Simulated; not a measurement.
# How well the gap of Sb (honeycomb multilayer) can be computed, part 2 of 2

Aim: a best estimate of the quasiparticle gap of Sb (honeycomb multilayer), with each correction and its cost laid out.

Density functionals, hybrids, G0W0, plane waves, PAW. Known limits of the many-body steps: not at the basis limit; coarse mesh for a sheet; no spin-orbit coupling.

So far. Step 4 (HSE06): The gap stands +0.55 eV against PBE. Step 5 (G0W0, 3×3×1 mesh, 267 empty bands, screening to 36 eV …): The gap on the mesh goes from 0.89 eV to 0.93 eV, a correction of +0.04 eV. Between the two edge states, bare exchange in place of the xc potential would open the gap by 4.78 eV, and correlation takes back 4.74 eV. The start differs from the 0.92 eV found before because the density comes from another mesh.

### 6. G0W0, 3×3×1 mesh, 647 empty bands, screening to 65 eV, PAW set soft_1 files

Level of this step: G0W0 on PBE, plane waves, PAW; PAW set soft_1.

Another rung: the empty bands reach about as high as the screening cutoff, so the two stay in balance.

input.yaml reads:

```yaml
crystal:
  lattice:
    - [4.078463948, 0.0, 0.0]
    - [-2.039231974, 3.5320533874, 0.0]
    - [0.0, 0.0, 37.8]
  atoms:
    - { symbol: Sb, position: [0.3333333333, 0.6666666667, 0.4468740392] }
    - { symbol: Sb, position: [0.6666666667, 0.3333333333, 0.4033444523] }
    - { symbol: Sb, position: [0.6666666667, 0.3333333333, 0.5966555477] }
    - { symbol: Sb, position: [0.3333333333, 0.6666666667, 0.5531259608] }
  periodic: [true, true, false]
kpoints:
  mp_grid: { grid: [3, 3, 1] }
hamiltonian:
  xc: pbe
  pseudopotentials: { kind: paw, paw: { folder: soft_1 } }
scf:
  occupations: { method: fixed }
  convergence: { dr2_threshold: 1.0e-10 }
gw:
  n_empty_bands: 647
  ecut_chi: 65.0
  qp_bands: [v2, c2]
  qp_kpoints: band_edges
  screening: { model: contour_deformation }
```

Run with:

```bash
> dft run input.yaml --threads 4 --pin off --max-ram 17510MiB --backend cpu --events-out ev --progress --plain --runs-dir out
```

Numbers of over 12 decimals in the logs are rounded to 6 here.

Log:

```text
[...]
Crystal: 4 atoms, lattice volume = 544.522 Å³
Basis set: ecut = 420 eV, 10591 PW (Γ)
Bands: 36, of which v1, the nominal top of the filled ones, is band 30 counted from 1 (29 counted from 0)
Symmetry: 12 space group operations
[...]
k-points: 3 of 9 (time reversal used)
[...]
SCF iter  11: F=-25937.165783 eV  HF=-25937.165783 eV  |F-HF|=1.09e-10  |Δ(HF+E_count)|=  2.91e-11  Δρ=2.79e-8  dr2=3.99e-12  ethr=1.00e-12  ⟨swp⟩=13.3  Hψ=612  notcnv=0
SCF 1 converged in 11 iterations: F = -25937.165783 eV  dr2 = 3.99e-12
[...]
G₀W₀ screening: q 1/3
[... further progress lines ...]
[...]
SCF converged after 11 iterations
Free energy (F): -25937.165783 eV
[...]
Internal energy: -25937.165783 eV  (E = F + TS)
E sigma→0 (E₀):  -25937.165783 eV
Fermi energy:    -4.521325 eV
[...]
--- Band table (eV) ---
  k-point 0: bands = [... 26 lower, -4.5765, -4.5765, -4.5213, -4.5213, -3.0414, -2.5928, -1.8315, -1.8315, ... 2 higher]
  k-point 1: bands = [... 26 lower, -5.8941, -5.8638, -5.8397, -5.2126, -3.6296, -3.0258, -1.8298, -1.2101, ... 2 higher]
  k-point 2: bands = [... 26 lower, -6.9156, -6.5675, -6.4241, -6.1280, -3.4491, -2.9796, -1.5154, -1.5067, ... 2 higher]
[...]
0    29     -4.5213   -15.3687     1.2947   -13.8483  0.7169    -4.7486    -4.7471  root
     0    30     -4.5213   -15.3687     1.2947   -13.8483  0.7169    -4.7486    -4.7471  root
     0    31     -3.0414    -8.7019    -3.8064   -12.6941  0.7310    -2.8543    -2.8556  root
     0    32     -2.5928    -8.7468    -4.1359   -13.1931  0.7168    -2.2791    -2.2824  root
     1    29     -5.8397   -15.0019     1.6941   -13.0278  0.6975    -6.1212    -6.1196  root
     1    30     -5.2126   -13.8335     1.0530   -12.6176  0.7107    -5.3772    -5.3755  root
     1    31     -3.6296    -7.2420    -3.2728   -10.5013  0.7327    -3.6432    -3.6432  root
     1    32     -3.0258    -7.5221    -3.5501   -11.1611  0.7170    -2.9366    -2.9370  root
     2    29     -6.4241   -14.2750     1.7964   -12.2186  0.6736    -6.6932    -6.6841  root
     2    30     -6.1280   -14.2311     1.4881   -12.5324  0.7007    -6.3404    -6.3386  root
     2    31     -3.4491    -6.5863    -3.2559    -9.8188  0.7280    -3.4726    -3.4726  root
     2    32     -2.9796    -6.9865    -3.4449   -10.4770  0.7101    -2.9340    -2.9342  root
```

Run time: 3.9 min. Hardware: 4 threads of Arm Neoverse V1, shared host; peak memory 6.6 GiB; 15 min of CPU time.

Numbers from this step:

```
bands summed                                 : 677
plane waves in the screening matrix          : 667
q-points in the mesh                         : 9
G0W0 gap on the mesh                         : 1.104 eV
k of the valence top                         : 0, 0, 0
k of the conduction bottom                   : 0, 0.3333, 0
starting gap on the mesh                     : 0.8917 eV
Z at the valence top                         : 0.7169
Z at the conduction bottom                   : 0.7327
least direct G0W0 gap on the computed points : 1.732 eV
```

Against the run with 3×3×1 mesh, 267 empty bands, screening to 36 eV, PAW set soft_1 files, the gap moves by +0.17 eV.

Limits: finite bands, cutoff and mesh; coarse mesh for a sheet; no spin-orbit coupling. v1 is the top filled band, c1 the lowest empty one. The levels before and after the correction (eV, zero at the valence-band top of each column):

```tsv
	conduction bottom	valence top
Kohn-Sham	0.89	0.00
G0W0	1.10	0.00
```

```tsv
	level	occupation	energy (eV)
Kohn-Sham	Γ v2-v1	2	0.000
Kohn-Sham	Γ c1	0	1.480
Kohn-Sham	Γ c2	0	1.929
Kohn-Sham	(0 0.333 0) v2	2	-1.318
Kohn-Sham	(0 0.333 0) v1	2	-0.691
Kohn-Sham	(0 0.333 0) c1	0	0.892
Kohn-Sham	(0 0.333 0) c2	0	1.495
G0W0	Γ v2-v1	2	0.000
G0W0	Γ c1	0	1.891
G0W0	Γ c2	0	2.465
G0W0	(0 0.333 0) v2	2	-1.373
G0W0	(0 0.333 0) v1	2	-0.628
G0W0	(0 0.333 0) c1	0	1.104
G0W0	(0 0.333 0) c2	0	1.810
```

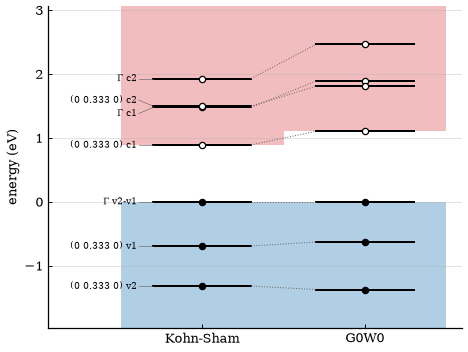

Levels before and after the correction. Shaded: valence and conduction bands. Filled marks are occupied levels, open marks empty ones.

The parts of the quasiparticle energy at the two band edges (eV; QP = start + Σx + Σc − Vxc):

```tsv
run	edge	start	Σx	Σc	Vxc	Z	QP
297 bands	valence top	-4.52	-15.37	1.65	-13.85	0.72	-4.39
297 bands	conduction bottom	-3.63	-7.24	-3.09	-10.50	0.73	-3.46
677 bands	valence top	-4.52	-15.37	1.29	-13.85	0.72	-4.75
677 bands	conduction bottom	-3.63	-7.24	-3.27	-10.50	0.73	-3.64
```

### 7. The ladder

Times are wall times on 4 threads of Arm Neoverse V1, shared host, good to a factor of about two. G0W0 rows are gaps on the mesh, lowered by the amount that the mesh misses the start's edges, a rough step that assumes the same correction there.

```tsv
level	gap (eV)	least direct gap (eV)	time
PBE	0.92	1.35	9.4 s
PBE+SOC	0.64	1.18	37 s
HSE06	1.47	1.87	88 s
G0W0@PBE (267 empty bands)	0.93	-	43 s
G0W0@PBE (647 empty bands)	1.10	-	3.9 min
```

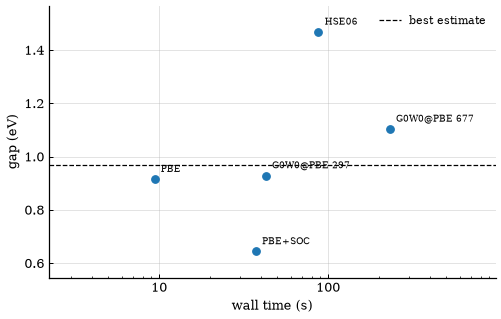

Result against wall time.

### 8. Adding up the best estimate

```tsv
term	eV	running total (eV)
G0W0 on the mesh, top rung	1.104	1.104
to the limit, by a line in one over the bands through the two top rungs	+0.137	1.241
spin-orbit change, from PBE	−0.271	0.969
```

### 9. Summary of results

```yaml
pbe_gap: 0.92 eV, indirect
hse06: 1.47 eV
g0w0_top_rung_on_the_mesh: 1.10 eV
best_estimate_g0w0_pbe_with_spin_orbit_change: 0.97 eV
gw_settings_of_the_top_rung: 3×3×1 mesh, 647 empty bands, screening to 65 eV, PAW set soft_1 files
known_limits: one-shot GW, static lattice; one k mesh, untested; coarse mesh for a sheet
```

In words: The best estimate for G0W0@PBE is 0.97 eV, indirect by PBE+SOC, against 0.64 eV at the start (both with spin-orbit coupling). The limit rests on the two highest rungs, unchecked by another pair. Among the functionals HSE06 comes nearest: +0.23 eV from the estimate without its spin-orbit term (1.24 eV). All runs took 6.8 min, 67 % of it in G0W0. The mesh in the plane is coarse for a sheet; gap and any exciton binding can still move on denser ones.

[Paths, hosts, dates, memory and timing lines, banners, echoed tables and standing remarks are left out of the program output.]

[Logs are printed without paths, hosts, clocks, repeated set-up lines and the standing remarks that a program may print on its own settings, such as how far it seeks lower states.]

[Runs of the session that timed out or met a known fault of the program may be left out.]

[Cells called generated may have been cut or substituted from an entry of the Crystallography Open Database or the Materials Project.]

[Hosts, paths, dates, database ids (printed as entryN), source tags and the programs' standing remarks are cut or masked in the printed files.]
